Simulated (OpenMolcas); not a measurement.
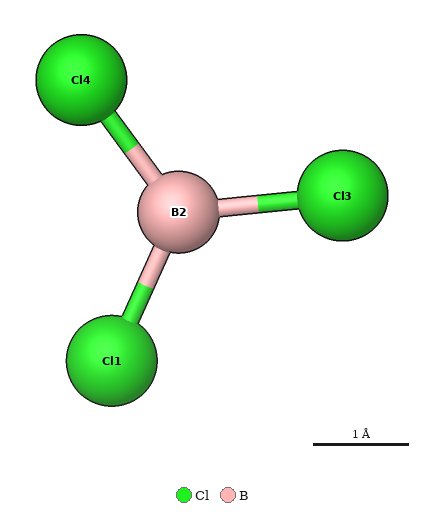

Figure 1. The input geometry (ball-and-stick view, seen at a tilt; atoms are numbered from 1 in the order of the input). Bond lengths as drawn: B–Cl 1.74 Å.

# BCl₃: energy and gradient calculation (part 1 of 3)

- system: BCl₃
- method: CASSCF/ANO-RCC-VDZ, DKH2 (OpenMolcas 26.06)

The geometry comes from this level: PBE0-D4/def2-TZVP.

## The input
```
* BCl3 CASSCF

&gateway
  coord=input.xyz
  basis=ANO-RCC-VDZ
  group=NoSym

&seward

&rasscf
  fileorb=$CurrDir/step2.RasOrb
  spin=1
  nactel=6 0 0
  inactive=25
  ras2=4
  ciroot=3 3 1
  rlxroot=3
  orblisting=NoCore
  orbappear=Compact

&alaska
```

## File input.xyz
```
4

Cl    -0.257920     0.516440     1.638340
B      0.000000     0.000000    -0.000010
Cl     0.942010    -1.423060    -0.324000
Cl    -0.684100     0.906610    -1.314320
```

Run on 1 thread of Intel Xeon (Granite Rapids), 64 GiB of memory available, shared host.

Run as:
```bash
export MOLCAS_MEM=1860
pymolcas step12.input > step12.log
```

## The program's output
```
--- Start Module: gateway ---

                                              &GATEWAY

                       available to each process: 1.9 GB of memory, 1 thread

++    Symmetry information:
      ---------------------

                    Character Table for C1

                             E
                    a        1  x, y, xy, Rz, z, xz, Ry, yz, Rx, I
--

++    Basis set information:
      ----------------------

      Basis set label: CL.ANO-RCC...4S3P.

      Electronic valence basis set:
      ------------------
      Associated Effective Charge  17.000000 au
      Associated Actual Charge     17.000000 au
      Nuclear Model: Point charge

      Shell  nPrim  nBasis  Cartesian Spherical Contaminant
         s      17       4        X
         p      12       3        X

      Basis set label: B.ANO-RCC...3S2P.

      Electronic valence basis set:
      ------------------
      Associated Effective Charge   5.000000 au
      Associated Actual Charge      5.000000 au
      Nuclear Model: Point charge

      Shell  nPrim  nBasis  Cartesian Spherical Contaminant
         s      14       3        X
         p       9       2        X

      Basis set label: CL.ANO-RCC...4S3P.

      Electronic valence basis set:
      ------------------
      Associated Effective Charge  17.000000 au
      Associated Actual Charge     17.000000 au
      Nuclear Model: Point charge

      Shell  nPrim  nBasis  Cartesian Spherical Contaminant
         s      17       4        X
         p      12       3        X
--

++    Molecular structure info:
      -------------------------

                    ************************************************
                    **** Cartesian Coordinates / bohr, angstrom ****
                    ************************************************

     Center  Label                x              y              z                     x              y              z
        1      CL1             -0.487398       0.975930       3.096014             -0.257920       0.516440       1.638340
        2      B2               0.000000       0.000000      -0.000019              0.000000       0.000000      -0.000010
        3      CL3              1.780141      -2.689194      -0.612271              0.942010      -1.423060      -0.324000
        4      CL4             -1.292762       1.713245      -2.483705             -0.684100       0.906610      -1.314320

                    ***************************************
                    *    InterNuclear Distances / bohr    *
                    ***************************************

               1 CL1           2 B2            3 CL3           4 CL4
    1 CL1      0.000000
    2 B2       3.282593        0.000000
    3 CL3      5.685617        3.282608        0.000000
    4 CL4      5.685552        3.282550        5.685636        0.000000

                    *******************************************
                    *    InterNuclear Distances / angstrom    *
                    *******************************************

               1 CL1           2 B2            3 CL3           4 CL4
    1 CL1      0.000000
    2 B2       1.737073        0.000000
    3 CL3      3.008699        1.737081        0.000000
    4 CL4      3.008665        1.737051        3.008709        0.000000
--

            Nuclear Potential Energy            230.17316170 au

--- Stop Module: gateway /rc=_RC_ALL_IS_WELL_ ---

--- Start Module: seward ---

                                              &SEWARD

                       available to each process: 1.9 GB of memory, 1 thread

               SEWARD will generate:
                  Multipole Moment integrals up to order  2
                  Kinetic Energy integrals
                  Nuclear Attraction integrals (point charge)
                  One-Electron Hamiltonian integrals
                  Velocity integrals
                  Relativistic Douglas-Kroll-Hess integrals:
                    - Parametrization         : EXP
                    - DKH order of Hamiltonian: 2
                    - DKH order of Properties : 0
                         - multipole moment operators
                         - electric potential operators
                         - contact operators
                  Orbital angular momentum around ( -0.0000  -0.0000   0.0000 )
                  Velocity quadrupole around ( -0.0000  -0.0000   0.0000 )
                  Atomic mean-field integrals
                  Two-Electron Repulsion integrals

                   Integrals are discarded if absolute value <: 1.00E-14
                   Integral cutoff threshold is set to       <: 1.00E-16

            Nuclear Potential Energy            230.17316170 au

      Basis set specifications :
      Symmetry species         a
      Basis functions           48

--- Stop Module: seward /rc=_RC_ALL_IS_WELL_ ---
--- Module seward spent 1 second ---

--- Start Module: rasscf ---

                                              &RASSCF

                       available to each process: 1.9 GB of memory, 1 thread

      Header of the ONEINT file:
      --------------------------

      OrdInt status: non-squared

      Cartesian coordinates in angstrom:
      -----------------------------------------------------
      No.  Label        X            Y            Z
      -----------------------------------------------------
       1   CL1       -0.25792000   0.51644000   1.63834000
       2   B2         0.00000000   0.00000000  -0.00001000
       3   CL3        0.94201000  -1.42306000  -0.32400000
       4   CL4       -0.68410000   0.90661000  -1.31432000
      -----------------------------------------------------
      Nuclear repulsion energy =  230.17316170

++    Wave function specifications:
      -----------------------------

      Number of closed shell electrons          50
      Number of electrons in active shells       6
      Max number of holes in RAS1 space          0
      Max nr of electrons in RAS3 space          0
      Number of inactive orbitals               25
      Number of active orbitals                  4
      Number of secondary orbitals              19
      Spin quantum number                      0.0
      State symmetry                             1
--

++    Orbital specifications:
      -----------------------

      Symmetry species                           1
                                                 a
      Frozen orbitals                            0
      Inactive orbitals                         25
      Active orbitals                            4
      RAS1 orbitals                              0
      RAS2 orbitals                              4
      RAS3 orbitals                              0
      Secondary orbitals                        19
      Deleted orbitals                           0
      Number of basis functions                 48
--

++    CI expansion specifications:
      ----------------------------

      Number of CSFs                            10
      Number of spin combinations               10
      Number of determinants                    16
      Number of root(s) required                 3
      Root chosen for geometry opt.              3
      CI roots used                              1     2     3
      weights                                0.333 0.333 0.333
      highest root included in the CI            3
      max. size of the explicit Hamiltonian     10
--

++    Optimization specifications:
      ----------------------------

      RASSCF algorithm: Conventional
      Maximum number of macro iterations       200
      Maximum number of SX iterations          100
      Threshold for RASSCF energy            1.000E-08
      Threshold for max MO rotation          1.000E-01
      Threshold for max BLB element          1.000E-04
      Level shift parameter                  5.000E-01
      Make Quasi-Newton update
--

      The MO-coefficients are taken from the file:
      step2.RasOrb
      Title: RASSCF average (pseudo-natural) orbitals

      Total molecular charge    0.00

      ************************************************************************************************************************
      *                                            Wave function control section                                             *
      ************************************************************************************************************************

                                         RASSCF iterations: Energy and convergence statistics
                                         ----------------------------------------------------

          iter iter root      energy       change     param      element    value   shift minimum  type update hh:mm:ss
 Nr of preliminary CI iterations:   1
      Total energies have been shifted. Add                -1000.00 au
        1   1    2    0  -407.30836419    0.00E+00   4.30E-06   29  45 1  3.46E-06   0.31   0.00    SX    NO    0:00:00
        2   1    2    0  -407.30836419   -8.32E-11  -2.61E-06   29  45 1  1.90E-06   0.31   0.00    SX    NO    0:00:00
        3   1    2    0  -407.30836419   -1.86E-11   1.62E-06   29  45 1  1.10E-06   0.31   0.00    SX    NO    0:00:00
        4   1    2    0  -407.30836419   -5.00E-12   9.98E-07   29  45 1  6.38E-07   0.31   0.00    SX    NO    0:00:00
      Convergence after  4 iterations
        5   1    2    0  -407.30836419   -4.32E-12   9.98E-07   29  45 1  3.78E-07   0.31   0.00    SX    NO    0:00:00

      ************************************************************************************************************************
                                                      Wave function printout:
                       occupation of active orbitals, and spin coupling of open shells (u,d: Spin up or down)
      ************************************************************************************************************************

      Note: transformation to natural orbitals
      has been made, which may change the order of the CSFs.

      printout of CI-coefficients larger than  0.05 for root  1
      energy=   -1407.500368
      conf/sym  1111     Coeff  Weight
             1  2220  -0.98381 0.96789
             2  22ud   0.16694 0.02787

      printout of CI-coefficients larger than  0.05 for root  2
      energy=   -1407.212364
      conf/sym  1111     Coeff  Weight
             4  2u2d  -0.96073 0.92300
             5  2ud2  -0.10875 0.01183
             6  u22d   0.22902 0.05245
             9  ud22   0.10975 0.01205

      printout of CI-coefficients larger than  0.05 for root  3
      energy=   -1407.212360
      conf/sym  1111     Coeff  Weight
             4  2u2d   0.22902 0.05245
             6  u22d   0.96073 0.92299
             7  u2d2   0.10876 0.01183
             8  2022  -0.07761 0.00602
            10  0222   0.07761 0.00602

      Natural orbitals and occupation numbers for root  1
      sym 1:   1.998107   1.998107   1.992370   0.011416

      Natural orbitals and occupation numbers for root  2
      sym 1:   1.997338   0.949783   2.000000   1.052879

      Natural orbitals and occupation numbers for root  3
      sym 1:   0.908619   1.990710   2.000000   1.100671

      ************************************************************************************************************************
      *                                                    Final results                                                     *
      ************************************************************************************************************************

++    Final optimization conditions:
      ------------------------------

      Average CI energy                           -1407.30836419
      RASSCF energy for state  3                  -1407.21236031
      Super-CI energy                                -0.00000000
      RASSCF energy change                           -0.00000000
      Max change in MO coefficients               1.185E-06
      Max non-diagonal density matrix element     9.985E-07
      Maximum BLB matrix element                  3.784E-07
      (orbital pair  29,  45 in symmetry   1)
      Norm of electronic gradient            1.596E-01
--

      Final state energy(ies):
      ------------------------

::    RASSCF root number  1 Total energy:  -1407.50036849
::    RASSCF root number  2 Total energy:  -1407.21236377
::    RASSCF root number  3 Total energy:  -1407.21236031

++    Molecular orbitals:
      -------------------

      Pseudonatural active orbitals and approximate occupation numbers

      MOLECULAR ORBITALS FOR SYMMETRY SPECIES 1: a

      INDEX  ENERGY  OCCUPATION COEFFICIENTS ...
          1 -105.2544    2.0000
                23 CL3    1s     ( 0.9916)  36 CL4    1s     (-0.1148)
          2 -105.2544    2.0000
                 1 CL1    1s     (-0.1599)  23 CL3    1s     ( 0.1041)  36 CL4    1s     ( 0.9816)
          3 -105.2544    2.0000
                 1 CL1    1s     ( 0.9854)  36 CL4    1s     ( 0.1524)
          4  -10.6793    2.0000
                24 CL3    2s     (-0.7128)  37 CL4    2s     ( 0.7005)
          5  -10.6793    2.0000
                 2 CL1    2s     (-0.7854)  24 CL3    2s     ( 0.4279)  37 CL4    2s     ( 0.4459)
          6  -10.6793    2.0000
                 2 CL1    2s     ( 0.6180)  24 CL3    2s     ( 0.5547)  37 CL4    2s     ( 0.5562)
          7   -8.0814    2.0000
                27 CL3    2px    ( 0.3677)  30 CL3    2py    (-0.5555)  33 CL3    2pz    (-0.1266)  40 CL4    2px    ( 0.2892)
                43 CL4    2py    (-0.3833)  46 CL4    2pz    ( 0.5558)
          8   -8.0814    2.0000
                 8 CL1    2py    ( 0.1851)  11 CL1    2pz    ( 0.5871)  27 CL3    2px    (-0.3166)  30 CL3    2py    ( 0.4783)
                33 CL3    2pz    ( 0.1088)  40 CL4    2px    ( 0.2052)  43 CL4    2py    (-0.2720)  46 CL4    2pz    ( 0.3942)

          9   -8.0814    2.0000
                 5 CL1    2px    ( 0.1161)   8 CL1    2py    (-0.2326)  11 CL1    2pz    (-0.7378)  27 CL3    2px    (-0.2420)
                30 CL3    2py    ( 0.3655)  40 CL4    2px    ( 0.1711)  43 CL4    2py    (-0.2268)  46 CL4    2pz    ( 0.3288)

         10   -8.0784    2.0000
                27 CL3    2px    (-0.6149)  30 CL3    2py    (-0.4148)  40 CL4    2px    ( 0.5537)  43 CL4    2py    ( 0.3735)

         11   -8.0784    2.0000
                 5 CL1    2px    (-0.6036)   8 CL1    2py    (-0.4071)  27 CL3    2px    ( 0.3608)  30 CL3    2py    ( 0.2434)
                40 CL4    2px    ( 0.4374)  43 CL4    2py    ( 0.2951)
         12   -8.0784    2.0000
                 5 CL1    2px    ( 0.5660)   8 CL1    2py    ( 0.3818)  27 CL3    2px    ( 0.4213)  30 CL3    2py    ( 0.2842)
                40 CL4    2px    ( 0.4335)  43 CL4    2py    ( 0.2924)
         13   -8.0774    2.0000
                 5 CL1    2px    ( 0.2021)   8 CL1    2py    (-0.2896)  11 CL1    2pz    ( 0.1231)  33 CL3    2pz    (-0.6584)
                40 CL4    2px    (-0.2554)  43 CL4    2py    ( 0.4128)  46 CL4    2pz    ( 0.4176)
         14   -8.0774    2.0000
                33 CL3    2pz    ( 0.6837)  40 CL4    2px    (-0.2860)  43 CL4    2py    ( 0.4622)  46 CL4    2pz    ( 0.4678)

         15   -8.0774    2.0000
                 5 CL1    2px    ( 0.5011)   8 CL1    2py    (-0.7179)  11 CL1    2pz    ( 0.3052)  33 CL3    2pz    ( 0.2493)
                40 CL4    2px    ( 0.1098)  43 CL4    2py    (-0.1775)  46 CL4    2pz    (-0.1794)
         16   -7.7298    2.0000
                14 B2     1s     ( 0.9997)
         17   -1.2117    2.0000
                 3 CL1    3s     ( 0.4840)  15 B2     2s     ( 0.2272)  25 CL3    3s     ( 0.4840)  38 CL4    3s     ( 0.4841)

         18   -1.1491    2.0000
                 3 CL1    3s     (-0.2375)  25 CL3    3s     (-0.5322)  38 CL4    3s     ( 0.7695)
         19   -1.1491    2.0000
                 3 CL1    3s     (-0.7515)  25 CL3    3s     ( 0.5814)  38 CL4    3s     ( 0.1701)
         20   -0.7096    2.0000
                 3 CL1    3s     ( 0.3287)   9 CL1    3py    ( 0.1031)  12 CL1    3pz    ( 0.3270)  15 B2     2s     (-0.5337)
                25 CL3    3s     ( 0.3287)  28 CL3    3px    ( 0.1880)  31 CL3    3py    (-0.2840)  38 CL4    3s     ( 0.3287)
                41 CL4    3px    (-0.1365)  44 CL4    3py    ( 0.1809)  47 CL4    3pz    (-0.2623)
         21   -0.6195    2.0000
                 6 CL1    3px    (-0.1795)   9 CL1    3py    ( 0.2496)  12 CL1    3pz    (-0.2016)  17 B2     2px    (-0.2178)
                19 B2     2py    ( 0.3179)  25 CL3    3s     ( 0.2776)  28 CL3    3px    ( 0.2360)  31 CL3    3py    (-0.3668)
                34 CL3    3pz    (-0.2066)  38 CL4    3s     (-0.2245)  47 CL4    3pz    ( 0.4390)
         22   -0.6195    2.0000
                 3 CL1    3s     (-0.2899)   6 CL1    3px    ( 0.1077)   9 CL1    3py    (-0.1956)  12 CL1    3pz    (-0.4385)
                21 B2     2pz    ( 0.3850)  28 CL3    3px    ( 0.1387)  31 CL3    3py    (-0.1807)  34 CL3    3pz    ( 0.3041)
                38 CL4    3s     ( 0.1909)  41 CL4    3px    (-0.2367)  44 CL4    3py    ( 0.3457)
         23   -0.5075    2.0000
                 6 CL1    3px    (-0.3533)   9 CL1    3py    ( 0.5012)  12 CL1    3pz    (-0.2751)  28 CL3    3px    (-0.2570)
                31 CL3    3py    ( 0.3538)  34 CL3    3pz    (-0.3323)  41 CL4    3px    (-0.2717)  44 CL4    3py    ( 0.3904)
                47 CL4    3pz    (-0.1513)
         24   -0.5075    2.0000
                 6 CL1    3px    (-0.1138)   9 CL1    3py    ( 0.2017)  12 CL1    3pz    ( 0.4036)  31 CL3    3py    ( 0.1589)
                34 CL3    3pz    ( 0.5795)  41 CL4    3px    (-0.1779)  44 CL4    3py    ( 0.3080)  47 CL4    3pz    ( 0.5410)
```

Run time: the OpenMolcas run behind this (4 atoms in its input) took 9.6 s on one thread of Intel Xeon 6975P-C (Granite Rapids). The machine was shared, so the time is rough.
